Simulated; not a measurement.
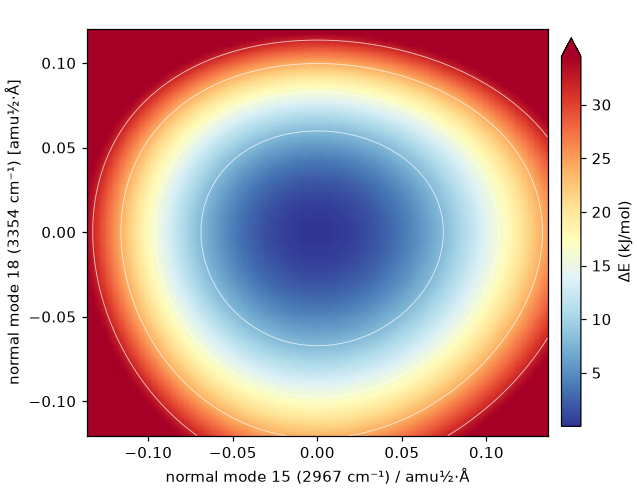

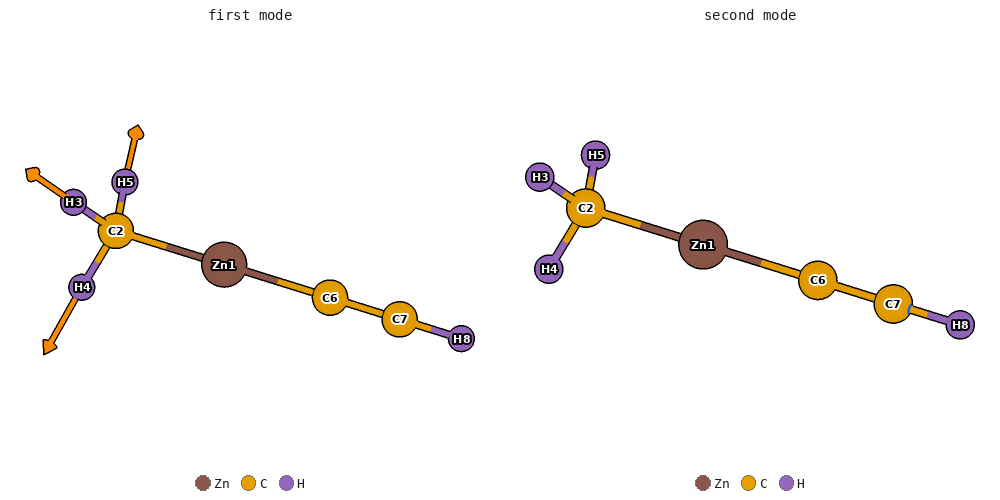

Energy landscape of ZnMe(CCH) (C₃H₄Zn). First axis: normal mode 15 (2967 cm⁻¹). Second axis: normal mode 18 (3354 cm⁻¹). Nothing is relaxed (straight displacements along the two mass-weighted modes). Grid: 15 × 15 points. Points are written as (first, second). Energies: kJ/mol, counted from the lowest grid point. Method: RKS SPW92 (LDA)/def2-TZVP.

In the figure: a smooth colour map with a few white contour lines, one colour for all values above the top of the scale. Between grid points the surface is interpolated. The second picture is the structure at the lowest point

Q: Where are the wells?

A: The lowest grid point is at (0.000 amu½·Å, 0.000 amu½·Å). No other kind of well shows on this grid. The highest grid point, (−0.136 amu½·Å, 0.120 amu½·Å), lies 70.2 kJ/mol above the lowest.

Time for the 225 points that were run: 8.5 min on 1 thread of Intel(R) Xeon(R) 6975P-C (Granite Rapids), on a shared host.
